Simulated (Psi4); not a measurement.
# SbH2I (SMILES [H][Sb]([H])[I]) at HSE03/STO-3G (sfX2C)

Aim: the electrostatic solvation energy at fixed shape (C-PCM, acetone) of SbH2I at HSE03/STO-3G (sfX2C), from 2 runs. 

Program for the calculation: Psi4 1.11.

### Step 1. The structure to begin with

The species is SbH2I (4 atoms), meant as a singlet with charge 0. As SMILES, `[H][Sb]([H])[I]`. The shape comes from GFN2-xTB, which is rough for such elements, and wasn't checked as a minimum.

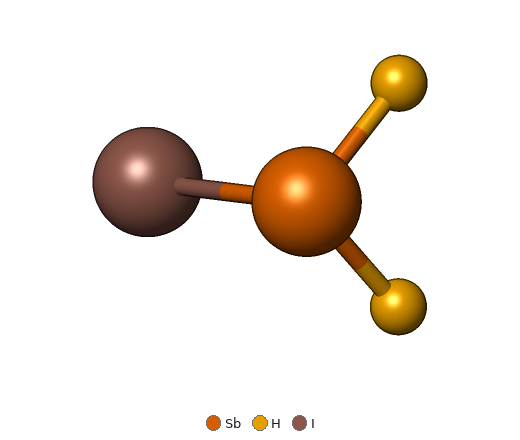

Viewed from a chosen angle; antimony orange, hydrogen amber, iodine brown.

### Step 2. Energy and one-electron properties at HSE03/STO-3G (sfX2C)

File job.in:

```
memory 1600 MB

molecule molecule1 {
  0 1
  Sb     0.103120     0.190920     0.878310
  H      1.480610     0.166700    -0.122450
  H     -0.544890     1.386340    -0.146150
  I     -1.038840    -1.743960    -0.609710
  symmetry c1
}

set basis STO-3G
set reference rks
set scf_type pk
set relativistic x2c

energy_value, wavefunction = energy("hse03", return_wfn=True)
oeprop(wavefunction, "MULLIKEN_CHARGES", "LOWDIN_CHARGES", "WIBERG_LOWDIN_INDICES")
```

Run with:

```console
$ psi4 -n 1 job.in job.out
```

job.out:

```text
[...]
  Running in c1 symmetry.
[...]
  Nuclear repulsion =  580.232442204436666
[...]
  Multiplicity = 1
[...]
  Nalpha       = 53
  Nbeta        = 53
[...]
    Number of basis functions: 56
[...]
    WARNING: The X2C and Dirac Hamiltonians have substatially different eigenvalues!
             This is probably caused by the recontraction of the basis set.
[...]
   @RKS iter   1: -13352.69781636906191   -2.96646e+00   5.56755e-03 ADIIS/DIIS
[...]
   @RKS iter   6: -13352.78743911312995   -4.46507e-07   8.15976e-07 DIIS
[...]
    Orbital Energies [Eh]
    ---------------------
    Doubly Occupied:
       1A   -1182.675152     2A   -1088.798534     3A   -186.685738
       4A   -169.115121     5A   -168.929669     6A   -168.928344
       7A   -168.928319     8A   -152.963395     9A   -152.963151
      10A   -152.962663    11A    -37.796625    12A    -33.225243
      13A    -32.000163    14A    -31.995191    15A    -31.995091
      16A    -27.908686    17A    -27.907550    18A    -27.905604
      19A    -22.343865    20A    -22.342737    21A    -22.342667
      22A    -22.339267    23A    -22.339266    24A    -18.921853
      25A    -18.921740    26A    -18.920343    27A    -18.919579
      28A    -18.919224    29A     -6.374809    30A     -5.151039
      31A     -4.657434    32A     -4.638435    33A     -4.638025
      34A     -3.640800    35A     -3.636161    36A     -3.628120
[...]
  @RKS Final Energy: -13352.78743911312995
   => Energetics <=
    Nuclear Repulsion Energy =            580.2324422044366656
    One-Electron Energy =              -19480.4508252887317212
    Two-Electron Energy =                5808.3655308002025777
    DFT Exchange-Correlation Energy =    -260.9345868290383237
    Empirical Dispersion Energy =           0.0000000000000000
    VV10 Nonlocal Energy =                  0.0000000000000000
    Total Energy =                     -13352.7874391131317680
[...]
 Multipole Moments:
 ------------------------------------------------------------------------------------
     Multipole            Electronic (a.u.)      Nuclear  (a.u.)        Total (a.u.)
 ------------------------------------------------------------------------------------
 L = 1.  Multiply by 2.5417464519 to convert [e a0] to [Debye]
 Dipole X            :         -2.1663062            2.6134411            0.4471348
 Dipole Y            :         -3.6089655            4.3579995            0.7490340
 Dipole Z            :         -0.0790284            0.1867061            0.1076777
 Magnitude           :                                                    0.8789630
[...]
  Mulliken Charges: (a.u.)
   Center  Symbol    Alpha    Beta     Spin     Total
       1    SB    25.34495 25.34495  0.00000  0.31010
       2     H     0.53222  0.53222  0.00000 -0.06443
       3     H     0.53225  0.53225  0.00000 -0.06449
       4     I    26.59059 26.59059  0.00000 -0.18118
   Total alpha = 53.00000, Total beta = 53.00000, Total charge =  0.00000
  Lowdin Charges: (a.u.)
   Center  Symbol    Alpha    Beta     Spin     Total
       1    SB    25.33516 25.33516  0.00000  0.32969
       2     H     0.54186  0.54186  0.00000 -0.08371
[...]
```

Run time: 4.5 s. Hardware: 1 thread of Intel Xeon 6975P-C (Granite Rapids), shared host; peak memory 0.28 GiB.

Atomic charges (e):

```
atom  Löwdin  Mulliken
 Sb1  +0.330    +0.310
  H2  -0.084    -0.064
  H3  -0.084    -0.064
  I4  -0.162    -0.181
```

### Step 3. Energy and one-electron properties at HSE03/STO-3G (sfX2C, C-PCM acetone)

File h2isb.dat:

```
memory 1600 MB

molecule {
  0 1
  Sb     0.103120     0.190920     0.878310
  H      1.480610     0.166700    -0.122450
  H     -0.544890     1.386340    -0.146150
  I     -1.038840    -1.743960    -0.609710
  symmetry c1
}

set globals {
  basis        STO-3G
  scf_type     pk
  relativistic x2c
  pcm          true
}

pcm = {
  Units = Angstrom
  Medium {
    SolverType = CPCM
    Solvent = Acetone
  }
  Cavity {
    Type = GePol
    RadiiSet = UFF
    Scaling = False
    Area = 0.5
    Mode = Implicit
  }
}

E, wfn = energy('hse03', return_wfn=True)
oeprop(wfn, 'MULLIKEN_CHARGES', 'LOWDIN_CHARGES', 'WIBERG_LOWDIN_INDICES')
```

Run with:

```console
$ psi4 -n 1 h2isb.dat h2isb.out
```

h2isb.out, shortened:

```text
[...]
  Running in c1 symmetry.
[...]
  Nuclear repulsion =  580.232442204436666
[...]
  Multiplicity = 1
[...]
  Nalpha       = 53
  Nbeta        = 53
[...]
    Number of basis functions: 56
[...]
    WARNING: The X2C and Dirac Hamiltonians have substatially different eigenvalues!
             This is probably caused by the recontraction of the basis set.
[...]
   @RKS iter   1: -13352.71434463734477   -2.98294e+00   5.10734e-03 DIIS/ADIIS
[...]
   @RKS iter   6: -13352.79315459452664   -9.55697e-09   7.33274e-08 DIIS
[...]
  @RKS Final Energy: -13352.79315459452664
   => Energetics <=
    Nuclear Repulsion Energy =            580.2324422044366656
    One-Electron Energy =              -19480.6734694648221193
    Two-Electron Energy =                5808.5909827709192541
    DFT Exchange-Correlation Energy =    -260.9367021167449252
    Empirical Dispersion Energy =           0.0000000000000000
    VV10 Nonlocal Energy =                  0.0000000000000000
    PCM Polarization Energy =              -0.0064079883149246
    Total Energy =                     -13352.7931545945266407
[...]
 Multipole Moments:
 ------------------------------------------------------------------------------------
     Multipole            Electronic (a.u.)      Nuclear  (a.u.)        Total (a.u.)
 ------------------------------------------------------------------------------------
 L = 1.  Multiply by 2.5417464519 to convert [e a0] to [Debye]
 Dipole X            :         -2.0450448            2.6134411            0.5683962
 Dipole Y            :         -3.4045754            4.3579995            0.9534242
 Dipole Z            :          0.0110686            0.1867061            0.1977747
 Magnitude           :                                                    1.1274780
[...]
  Mulliken Charges: (a.u.)
   Center  Symbol    Alpha    Beta     Spin     Total
       1    SB    25.33097 25.33097  0.00000  0.33805
       2     H     0.52790  0.52790  0.00000 -0.05579
       3     H     0.52790  0.52790  0.00000 -0.05580
       4     I    26.61323 26.61323  0.00000 -0.22646
   Total alpha = 53.00000, Total beta = 53.00000, Total charge =  0.00000
  Lowdin Charges: (a.u.)
   Center  Symbol    Alpha    Beta     Spin     Total
       1    SB    25.32198 25.32198  0.00000  0.35604
       2     H     0.53803  0.53803  0.00000 -0.07606
[...]
```

It took 5.1 s on 1 thread of Intel Xeon 6975P-C (Granite Rapids), shared host; peak memory 0.29 GiB.

Atomic charges (e):

```
atom  Löwdin  Mulliken
 Sb1  +0.356    +0.338
  H2  -0.076    -0.056
  H3  -0.076    -0.056
  I4  -0.204    -0.226
```

### Step 4. Summary of results

At HSE03/STO-3G (sfX2C):

```
                                        quantity            value
                         gas phase: total energy  -13352.78744 Eh
                        gas phase: dipole moment           2.23 D
                          gas phase: HOMO energy         -4.75 eV
                          gas phase: LUMO energy          0.58 eV
                        gas phase: HOMO–LUMO gap          5.32 eV
                    C-PCM, acetone: total energy  -13352.79315 Eh
                   C-PCM, acetone: dipole moment           2.87 D
                     C-PCM, acetone: HOMO energy         -4.69 eV
                     C-PCM, acetone: LUMO energy          0.84 eV
                   C-PCM, acetone: HOMO–LUMO gap          5.53 eV
      C-PCM, acetone: solvent term in the energy     -16.8 kJ/mol
energy change from gas to solvent at fixed shape        -0.156 eV
```

What this shows: The solvent model (C-PCM, acetone) lowers the energy by 0.16 eV (−15.0 kJ/mol) at the same shape. It holds the electrostatic part alone, without cavity or dispersion terms. The basis (gas phase) was contracted for non-relativistic atoms, which limits what the relativistic Hamiltonian can do in the core. Mulliken charges (C-PCM, acetone) run from -0.23 on I4 to +0.34 on Sb1; they depend strongly on the basis. The basis (C-PCM, acetone) was contracted for non-relativistic atoms, which limits what the relativistic Hamiltonian can do in the core.
